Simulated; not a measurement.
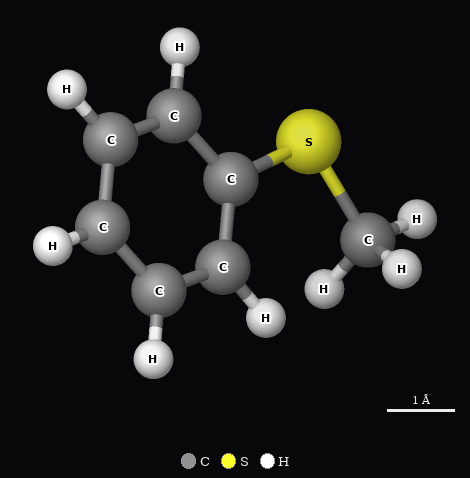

*The structure as given in the input (ball-and-stick view, seen at an oblique angle).*

Bond lengths as drawn: C–C 1.38 to 1.40 Å, C–H 1.08 to 1.09 Å and C–S 1.75 to 1.79 Å.

**Geometry relaxation, with input and output: C₇H₈S**

- system: C₇H₈S
- method: HF/STO-3G, RHF

The geometry comes from this level: PBE0-D4/def2-TZVP. Figures and captions count atoms from 1; the log counts them from 0 in places.

Input
```yaml
crystal:
  periodic: [false, false, false]
  atoms:
    - {symbol: C, position_ang: [-2.788030, -0.780080, -0.404440]}
    - {symbol: S, position_ang: [-2.006080, 0.825120, -0.533740]}
    - {symbol: C, position_ang: [-0.328400, 0.490750, -0.149670]}
    - {symbol: C, position_ang: [0.170630, -0.768760, 0.167990]}
    - {symbol: C, position_ang: [1.518580, -0.929540, 0.457690]}
    - {symbol: C, position_ang: [2.381910, 0.152430, 0.435550]}
    - {symbol: C, position_ang: [1.884080, 1.410060, 0.118400]}
    - {symbol: C, position_ang: [0.543880, 1.581200, -0.171600]}
    - {symbol: H, position_ang: [-3.840000, -0.614040, -0.637590]}
    - {symbol: H, position_ang: [-2.376430, -1.487700, -1.125640]}
    - {symbol: H, position_ang: [-2.712420, -1.184540, 0.605990]}
    - {symbol: H, position_ang: [-0.481540, -1.631730, 0.192840]}
    - {symbol: H, position_ang: [1.891820, -1.917540, 0.703270]}
    - {symbol: H, position_ang: [3.432890, 0.020320, 0.662720]}
    - {symbol: H, position_ang: [2.546740, 2.267860, 0.096500]}
    - {symbol: H, position_ang: [0.162370, 2.566200, -0.418270]}
basis:
  gaussian:
    orbitals: STO-3G
hamiltonian:
  xc: hf
relax:
  f_tol: 0.002
output: {orbitals: {seedname: orbitals}}
```

Machine: 4 threads of Arm Neoverse V1, 24 GiB of memory available, shared host.

Run as:
```bash
dft run molecule.yaml --threads 4 --pin off --max-ram 12180MiB --events-out events.jsonl --progress --plain --runs-dir runs
```

Output
```
The last accepted step is kept in runs//last_step.txt (removed where the run ends without a failure and the disk answers)
Functional definition: HF
  name "HF"
  exchange = exact_x
  correlation = 0
783 factors; integrals over basis functions are off by at most 1.4e-5 eV
mean field evaluation 1: about -17948.1307 eV, gradient 2.1e1 eV
mean field evaluation 2: about -17948.3794 eV, gradient 2.1e1 eV
mean field evaluation 4: about -17950.0977 eV, gradient 2.3e0 eV
mean field evaluation 8: about -17950.1170 eV, gradient 1.6e-2 eV
mean field -17950.11703537 eV, -659.6546340236 hartree, gradient 2.8e-5 eV, S^2 0.000000; 0 other end points of the search recorded, 0 dependent functions left out
the calculation of the forces begins
reference -17950.11703537 eV, -659.6546340236 hartree; 33, 33 occupied and 19, 19 virtual orbitals, 783 factors
relax step   1: F+E_penalty+E_count = -17950.11703537 eV  Δ(F+E_penalty+E_count) = +0.000e0 eV  max|allowed force component| = 5.057e-1 eV/Å  Δτ_max = 0.0000 Å  (32 SCF iters, accepted)
these checks for a lower state are left out or cut short: starts, cluster_reference, orbital_swaps, neighbouring_geometries, increment
783 factors; integrals over basis functions are off by at most 1.4e-5 eV
mean field evaluation 16: about -17950.1371 eV, gradient 2.1e-5 eV
mean field -17950.13706090 eV, -659.6553699480 hartree, gradient 2.1e-5 eV, S^2 0.000000; 0 other end points of the search recorded, 0 dependent functions left out
the calculation of the forces begins
reference -17950.13706090 eV, -659.6553699480 hartree; 33, 33 occupied and 19, 19 virtual orbitals, 783 factors
relax step   2: F+E_penalty+E_count = -17950.13706090 eV  Δ(F+E_penalty+E_count) = -2.003e-2 eV  max|allowed force component| = 2.200e-1 eV/Å  Δτ_max = 0.0352 Å  (27 SCF iters, accepted)
these checks for a lower state are left out or cut short: starts, cluster_reference, orbital_swaps, neighbouring_geometries, increment
783 factors; integrals over basis functions are off by at most 1.4e-5 eV
mean field -17950.13814593 eV, -659.6554098221 hartree, gradient 2.1e-5 eV, S^2 0.000000; 0 other end points of the search recorded, 0 dependent functions left out
the calculation of the forces begins
reference -17950.13814593 eV, -659.6554098221 hartree; 33, 33 occupied and 19, 19 virtual orbitals, 783 factors
relax step   3: F+E_penalty+E_count = -17950.13814593 eV  Δ(F+E_penalty+E_count) = -1.085e-3 eV  max|allowed force component| = 6.710e-2 eV/Å  Δτ_max = 0.0155 Å  (27 SCF iters, accepted)
these checks for a lower state are left out or cut short: starts, cluster_reference, orbital_swaps, neighbouring_geometries, increment
783 factors; integrals over basis functions are off by at most 1.4e-5 eV
mean field -17950.13829106 eV, -659.6554151557 hartree, gradient 2.1e-5 eV, S^2 0.000000; 0 other end points of the search recorded, 0 dependent functions left out
the calculation of the forces begins
reference -17950.13829106 eV, -659.6554151557 hartree; 33, 33 occupied and 19, 19 virtual orbitals, 783 factors
relax step   4: F+E_penalty+E_count = -17950.13829106 eV  Δ(F+E_penalty+E_count) = -1.451e-4 eV  max|allowed force component| = 2.659e-2 eV/Å  Δτ_max = 0.0049 Å  (28 SCF iters, accepted)
these checks for a lower state are left out or cut short: starts, cluster_reference, orbital_swaps, neighbouring_geometries, increment
783 factors; integrals over basis functions are off by at most 1.4e-5 eV
mean field evaluation 32: about -17949.9135 eV, gradient 2.0e-1 eV
mean field -17950.13831241 eV, -659.6554159403 hartree, gradient 2.1e-5 eV, S^2 0.000000; 0 other end points of the search recorded, 0 dependent functions left out
the calculation of the forces begins
reference -17950.13831241 eV, -659.6554159403 hartree; 33, 33 occupied and 19, 19 virtual orbitals, 783 factors
relax step   5: F+E_penalty+E_count = -17950.13831241 eV  Δ(F+E_penalty+E_count) = -2.135e-5 eV  max|allowed force component| = 1.721e-2 eV/Å  Δτ_max = 0.0010 Å  (28 SCF iters, accepted)
these checks for a lower state are left out or cut short: starts, cluster_reference, orbital_swaps, neighbouring_geometries, increment
783 factors; integrals over basis functions are off by at most 1.4e-5 eV
mean field -17950.13831840 eV, -659.6554161604 hartree, gradient 2.1e-5 eV, S^2 0.000000; 0 other end points of the search recorded, 0 dependent functions left out
the calculation of the forces begins
reference -17950.13831840 eV, -659.6554161604 hartree; 33, 33 occupied and 19, 19 virtual orbitals, 783 factors
relax step   6: F+E_penalty+E_count = -17950.13831840 eV  Δ(F+E_penalty+E_count) = -5.989e-6 eV  max|allowed force component| = 6.374e-3 eV/Å  Δτ_max = 0.0003 Å  (28 SCF iters, accepted)
these checks for a lower state are left out or cut short: starts, cluster_reference, orbital_swaps, neighbouring_geometries, increment
783 factors; integrals over basis functions are off by at most 1.4e-5 eV
mean field -17950.13832030 eV, -659.6554162302 hartree, gradient 2.1e-5 eV, S^2 0.000000; 0 other end points of the search recorded, 0 dependent functions left out
the calculation of the forces begins
reference -17950.13832030 eV, -659.6554162302 hartree; 33, 33 occupied and 19, 19 virtual orbitals, 783 factors
relax step   7: F+E_penalty+E_count = -17950.13832030 eV  Δ(F+E_penalty+E_count) = -1.900e-6 eV  max|allowed force component| = 1.319e-3 eV/Å  Δτ_max = 0.0002 Å  (28 SCF iters, accepted)
783 factors; integrals over basis functions are off by at most 1.4e-5 eV
mean field evaluation 64: about -17950.1380 eV, gradient 5.1e-1 eV
```

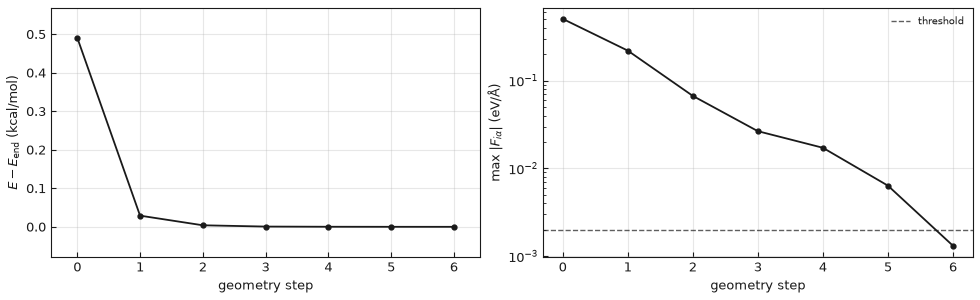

*Progress of the relaxation, step by step (the first geometry is step 0 here and step 1 in the log).*

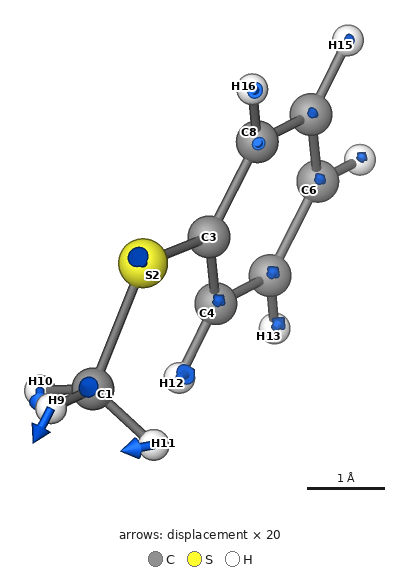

*The starting structure with the displacements as blue arrows, magnified 20 times (ball-and-stick view, seen at an oblique angle). The two geometries are laid on each other by the best rigid fit.*

The atom that moves furthest after the best rigid fit is H9 (0.026 Å). By element the largest moves are H 0.026 Å, S 0.025 Å, C 0.020 Å. Among the contacts that change: S2–C3 1.753 → 1.772 Å, C1–S2 1.790 → 1.796 Å, C1–H10 1.091 → 1.086 Å. The energy falls by 0.49 kcal/mol in 6 geometry steps. The largest force component goes from 0.51 to 0.0013 eV/Å. (Atoms are counted from 1 in the order of the input.)

```
mean field -17950.13832030 eV, -659.6554162302 hartree, gradient 2.1e-5 eV, S^2 0.000000; 1 other end points of the search recorded, 0 dependent functions left out
the calculation of the forces begins
reference -17950.13832030 eV, -659.6554162302 hartree; 33, 33 occupied and 19, 19 virtual orbitals, 783 factors
Total energy: -17950.13832030 eV, -659.6554162302 hartree
Atom 0 at    -2.804156    -0.769529    -0.409361 Å, force    -0.000600     0.001200    -0.000341 eV/Å
Atom 1 at    -2.022567     0.842119    -0.540036 Å, force     0.000158    -0.001163     0.000102 eV/Å
Atom 2 at    -0.330446     0.488116    -0.149688 Å, force    -0.001140    -0.000543     0.000809 eV/Å
Atom 3 at     0.179743    -0.765809     0.169171 Å, force    -0.000421     0.000878    -0.000380 eV/Å
Atom 4 at     1.528174    -0.927029     0.459099 Å, force     0.001032     0.000506     0.000042 eV/Å
Atom 5 at     2.389507     0.154140     0.436715 Å, force     0.000351    -0.001319     0.000137 eV/Å
Atom 6 at     1.890540     1.410845     0.119586 Å, force    -0.000933     0.000384    -0.000166 eV/Å
Atom 7 at     0.549967     1.574909    -0.169296 Å, force     0.001309     0.000380    -0.000437 eV/Å
Atom 8 at    -3.856594    -0.634480    -0.637306 Å, force    -0.000142     0.000092    -0.000038 eV/Å
Atom 9 at    -2.399079    -1.487936    -1.116189 Å, force     0.000464    -0.000030    -0.000203 eV/Å
Atom 10 at    -2.730223    -1.189024     0.589819 Å, force     0.000342     0.000076     0.000354 eV/Å
Atom 11 at    -0.461947    -1.633767     0.196853 Å, force     0.000471    -0.000166    -0.000075 eV/Å
Atom 12 at     1.902700    -1.913164     0.704616 Å, force    -0.000556    -0.000166     0.000104 eV/Å
Atom 13 at     3.439157     0.023522     0.663295 Å, force    -0.000033     0.000656    -0.000165 eV/Å
Atom 14 at     2.552522     2.267669     0.097810 Å, force     0.000456    -0.000293     0.000311 eV/Å
Atom 15 at     0.172703     2.559427    -0.415088 Å, force    -0.000759    -0.000492    -0.000055 eV/Å
Dipole moment:    -0.055064    -0.167273     0.018613 e Å
```

Trajectory as extended XYZ (Å, eV, eV/Å), 7 frames, from step=1 to step=7
```
16
Properties=species:S:1:pos:R:3:forces:R:3 step=1 energy=-17950.11703
C    -2.7880   -0.7801   -0.4044   -0.0791   0.0693  -0.0270
S    -2.0061    0.8251   -0.5337   -0.5057   0.5043  -0.1865
C    -0.3284    0.4908   -0.1497    0.1890  -0.2647   0.0835
C     0.1706   -0.7688    0.1680    0.1561   0.0936   0.0138
C     1.5186   -0.9295    0.4577    0.0341  -0.0910   0.0228
C     2.3819    0.1524    0.4355   -0.0170  -0.0168  -0.0008
C     1.8841    1.4101    0.1184    0.0668   0.1174  -0.0072
C     0.5439    1.5812   -0.1716    0.1211  -0.0656   0.0346
H    -3.8400   -0.6140   -0.6376    0.1881  -0.2364   0.0777
H    -2.3764   -1.4877   -1.1256   -0.1893  -0.0030   0.2628
H    -2.7124   -1.1845    0.6060   -0.0807  -0.1010  -0.2970
H    -0.4815   -1.6317    0.1928    0.1308   0.0825   0.0105
H     1.8918   -1.9175    0.7033    0.0080   0.0571  -0.0081
H     3.4329    0.0203    0.6627   -0.0779   0.0129  -0.0178
H     2.5467    2.2679    0.0965   -0.0007  -0.0579   0.0104
H     0.1624    2.5662   -0.4183    0.0564  -0.1008   0.0284
16
Properties=species:S:1:pos:R:3:forces:R:3 step=2 energy=-17950.13706
C    -2.8072   -0.7685   -0.4101   -0.0152  -0.0567   0.0068
S    -2.0156    0.8394   -0.5381   -0.2200   0.0279  -0.0476
C    -0.3284    0.4883   -0.1492    0.1585  -0.1183   0.0507
C     0.1830   -0.7667    0.1700   -0.0066   0.0868  -0.0164
C     1.5310   -0.9267    0.4596    0.0043  -0.0211   0.0042
C     2.3916    0.1555    0.4368   -0.0021  -0.0126   0.0024
C     1.8916    1.4109    0.1198   -0.0094   0.0567  -0.0122
C     0.5504    1.5756   -0.1693    0.0230  -0.0433   0.0126
H    -3.8591   -0.6295   -0.6387    0.0095   0.0407  -0.0053
H    -2.4098   -1.4922   -1.1159    0.0380   0.0250  -0.0234
H    -2.7405   -1.1939    0.5870    0.0285   0.0336   0.0262
H    -0.4597   -1.6331    0.1971   -0.0118  -0.0339   0.0042
H     1.9071   -1.9124    0.7055   -0.0066   0.0064  -0.0028
H     3.4413    0.0258    0.6631    0.0021   0.0006   0.0007
H     2.5532    2.2683    0.0979   -0.0033  -0.0070   0.0002
H     0.1711    2.5590   -0.4154    0.0109   0.0151  -0.0002
16
Properties=species:S:1:pos:R:3:forces:R:3 step=3 energy=-17950.13815
C    -2.8005   -0.7688   -0.4088   -0.0367  -0.0091  -0.0055
S    -2.0224    0.8443   -0.5403   -0.0248  -0.0293   0.0003
C    -0.3319    0.4889   -0.1501    0.0671  -0.0066   0.0152
C     0.1785   -0.7658    0.1690   -0.0347   0.0338  -0.0128
C     1.5263   -0.9275    0.4588    0.0176   0.0043   0.0029
C     2.3882    0.1537    0.4365   -0.0047  -0.0194   0.0019
C     1.8898    1.4100    0.1195   -0.0103   0.0267  -0.0063
C     0.5489    1.5750   -0.1695    0.0105  -0.0159   0.0043
H    -3.8532   -0.6358   -0.6365   -0.0035  -0.0023  -0.0003
H    -2.3951   -1.4876   -1.1150    0.0057   0.0101  -0.0082
H    -2.7261   -1.1889    0.5900    0.0029   0.0126   0.0059
H    -0.4646   -1.6325    0.1962    0.0076  -0.0118   0.0031
H     1.9010   -1.9136    0.7043   -0.0038  -0.0005  -0.0003
H     3.4377    0.0228    0.6632    0.0040  -0.0012   0.0007
H     2.5521    2.2666    0.0978   -0.0008  -0.0009   0.0004
H     0.1716    2.5593   -0.4152    0.0038   0.0097  -0.0013
16
Properties=species:S:1:pos:R:3:forces:R:3 step=4 energy=-17950.13829
C    -2.8052   -0.7694   -0.4096    0.0119  -0.0083   0.0038
S    -2.0228    0.8415   -0.5399    0.0098   0.0194  -0.0014
C    -0.3303    0.4879   -0.1495    0.0035  -0.0131   0.0022
C     0.1806   -0.7662    0.1694   -0.0266   0.0115  -0.0071
C     1.5286   -0.9271    0.4592    0.0194   0.0058   0.0027
C     2.3900    0.1545    0.4367   -0.0037  -0.0158   0.0024
C     1.8908    1.4107    0.1197   -0.0083   0.0099  -0.0035
C     0.5499    1.5745   -0.1693   -0.0018   0.0019  -0.0003
H    -3.8576   -0.6339   -0.6377    0.0019  -0.0015   0.0006
H    -2.3997   -1.4875   -1.1165   -0.0060  -0.0026   0.0032
H    -2.7310   -1.1886    0.5898   -0.0045  -0.0039  -0.0041
H    -0.4614   -1.6339    0.1969    0.0029  -0.0035   0.0014
H     1.9036   -1.9131    0.7048   -0.0012  -0.0011  -0.0002
H     3.4396    0.0241    0.6632    0.0010  -0.0004   0.0003
H     2.5525    2.2677    0.0978   -0.0001  -0.0001  -0.0002
H     0.1723    2.5589   -0.4151    0.0016   0.0017   0.0001
16
Properties=species:S:1:pos:R:3:forces:R:3 step=5 energy=-17950.13831
C    -2.8043   -0.7695   -0.4094    0.0023  -0.0012   0.0007
S    -2.0226    0.8421   -0.5400    0.0011   0.0022  -0.0002
C    -0.3305    0.4882   -0.1497    0.0043  -0.0095   0.0028
C     0.1801   -0.7660    0.1693   -0.0172   0.0080  -0.0048
C     1.5282   -0.9271    0.4591    0.0134   0.0047   0.0018
C     2.3896    0.1543    0.4367   -0.0027  -0.0113   0.0014
C     1.8907    1.4107    0.1196   -0.0068   0.0072  -0.0025
C     0.5498    1.5747   -0.1693    0.0039   0.0027   0.0001
H    -3.8567   -0.6344   -0.6374   -0.0001  -0.0003   0.0000
H    -2.3991   -1.4878   -1.1162   -0.0010  -0.0002   0.0005
H    -2.7303   -1.1889    0.5898   -0.0008  -0.0004  -0.0008
H    -0.4620   -1.6336    0.1968    0.0031  -0.0021   0.0009
H     1.9029   -1.9132    0.7047   -0.0012  -0.0006  -0.0001
H     3.4393    0.0237    0.6633    0.0004   0.0001   0.0000
H     2.5525    2.2676    0.0978    0.0002  -0.0002   0.0001
H     0.1724    2.5592   -0.4151    0.0011   0.0007   0.0001
16
Properties=species:S:1:pos:R:3:forces:R:3 step=6 energy=-17950.13832
C    -2.8041   -0.7695   -0.4094   -0.0004   0.0018  -0.0004
S    -2.0226    0.8422   -0.5400   -0.0003  -0.0023   0.0004
C    -0.3305    0.4882   -0.1496   -0.0001  -0.0053   0.0005
C     0.1798   -0.7658    0.1692   -0.0064   0.0032  -0.0017
C     1.5281   -0.9271    0.4591    0.0055   0.0024   0.0007
C     2.3895    0.1542    0.4367   -0.0010  -0.0053   0.0008
C     1.8906    1.4108    0.1196   -0.0044   0.0031  -0.0014
C     0.5499    1.5749   -0.1693    0.0051   0.0030   0.0007
H    -3.8565   -0.6345   -0.6373   -0.0004   0.0001  -0.0001
H    -2.3990   -1.4879   -1.1162    0.0005   0.0001  -0.0002
H    -2.7302   -1.1890    0.5898    0.0004   0.0002   0.0003
H    -0.4621   -1.6337    0.1968    0.0019  -0.0007   0.0006
H     1.9027   -1.9132    0.7046   -0.0009  -0.0004  -0.0002
H     3.4392    0.0235    0.6633    0.0000   0.0006  -0.0001
H     2.5525    2.2676    0.0978    0.0005  -0.0003   0.0001
H     0.1726    2.5594   -0.4151    0.0000  -0.0003   0.0001
16
Properties=species:S:1:pos:R:3:forces:R:3 step=7 energy=-17950.13832
C    -2.8042   -0.7695   -0.4094   -0.0006   0.0012  -0.0003
S    -2.0226    0.8421   -0.5400    0.0002  -0.0012   0.0001
C    -0.3304    0.4881   -0.1497   -0.0011  -0.0005   0.0008
C     0.1797   -0.7658    0.1692   -0.0004   0.0009  -0.0004
C     1.5282   -0.9270    0.4591    0.0010   0.0005   0.0000
C     2.3895    0.1541    0.4367    0.0004  -0.0013   0.0001
C     1.8905    1.4108    0.1196   -0.0009   0.0004  -0.0002
C     0.5500    1.5749   -0.1693    0.0013   0.0004  -0.0004
H    -3.8566   -0.6345   -0.6373   -0.0001   0.0001   0.0000
H    -2.3991   -1.4879   -1.1162    0.0005   0.0000  -0.0002
H    -2.7302   -1.1890    0.5898    0.0003   0.0001   0.0004
H    -0.4619   -1.6338    0.1969    0.0005  -0.0002  -0.0001
H     1.9027   -1.9132    0.7046   -0.0006  -0.0002   0.0001
H     3.4392    0.0235    0.6633    0.0000   0.0007  -0.0002
H     2.5525    2.2677    0.0978    0.0005  -0.0003   0.0003
H     0.1727    2.5594   -0.4151   -0.0008  -0.0005  -0.0001
```

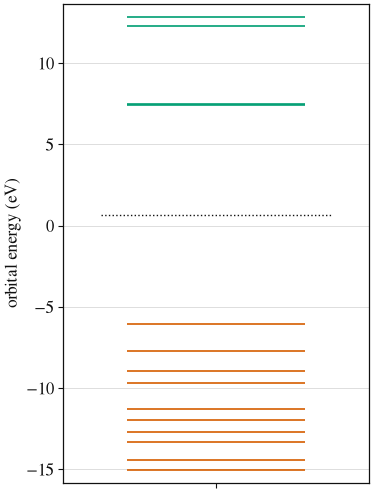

*Orbital energies near the frontier; the dotted line parts filled from empty levels, and levels within 0.02 eV of each other stand side by side.*

Highest filled −6.04 eV, lowest empty 7.40 eV, 13.44 eV apart.

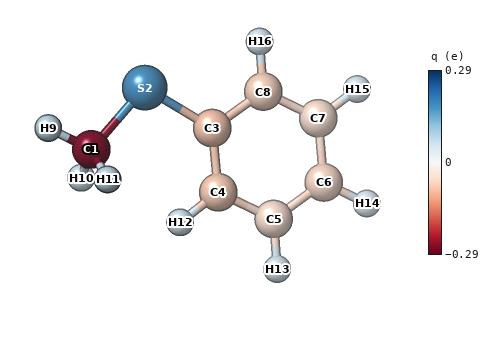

*Mulliken charges, as the colour of each atom (ball-and-stick view, seen at a tilt; atoms are numbered from 1 in the order of the input).*

By element: C −0.27 to −0.06, S +0.19 and H +0.06 to +0.07 e.

Key numbers

| quantity | value |
| --- | --- |
| outcome | converged |
| total energy | −659.655416 hartree |
| basis functions | 52 |
| largest force | 0.001 eV/Å |
| SCF solution under orbital rotations | stable |
| HOMO | −6.04 eV |
| LUMO | 7.40 eV |
| dipole moment | 0.85 D |
| wall time | 5.1 s (CPU time 17 s) |
| peak memory | 0.12 GiB |
